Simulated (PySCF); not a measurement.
```xyz
9
charge 0, multiplicity 1
Si   -0.7758   -0.0133   -0.5367
C    -0.7361   -0.0241    1.2955
C    -0.7278   -0.0380    2.5117
H    -0.7210   -0.0484    3.5875
C     0.9334    0.0110   -1.1964
C     2.0678    0.0305   -1.6350
H     3.0708    0.0482   -2.0238
H    -1.5022    1.1996   -1.0066
H    -1.4762   -1.2349   -1.0218
```

What structure does this define?

It has 9 atoms: 4 carbon, 4 hydrogen and 1 silicon (C4H4Si). As SMILES it reads `C#C[SiH2]C#C`. It has no ring. Among its groups: alkyne, Si–H bond. This geometry has C2v symmetry. Coordination: 1 Si tetrahedral; 4 C linear.

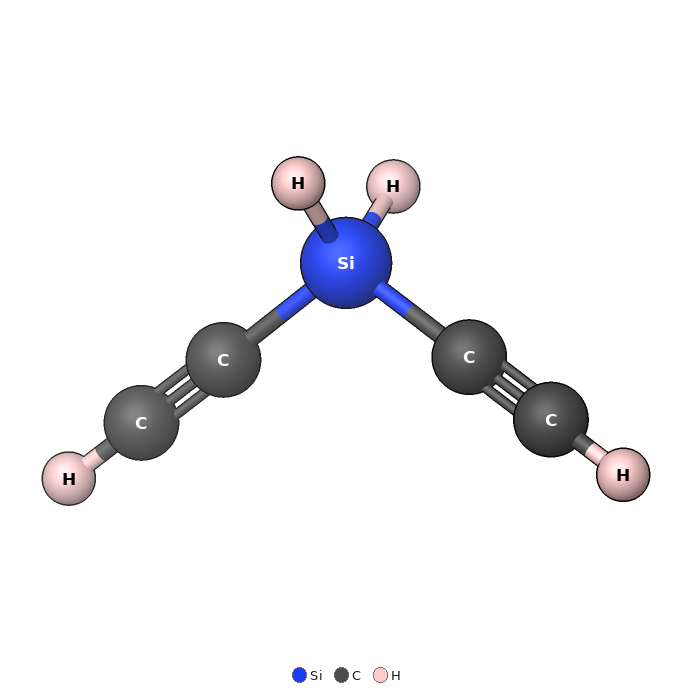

Source: calculation with PySCF.

Time and hardware: the B3LYP/pcJ-1 indirect spin-spin coupling run behind this (9 atoms in its input) took 68 s of wall time on one thread of Intel Xeon at 2.5 GHz, with a peak memory of 0.77 GiB. The host was shared, so the time is rough.
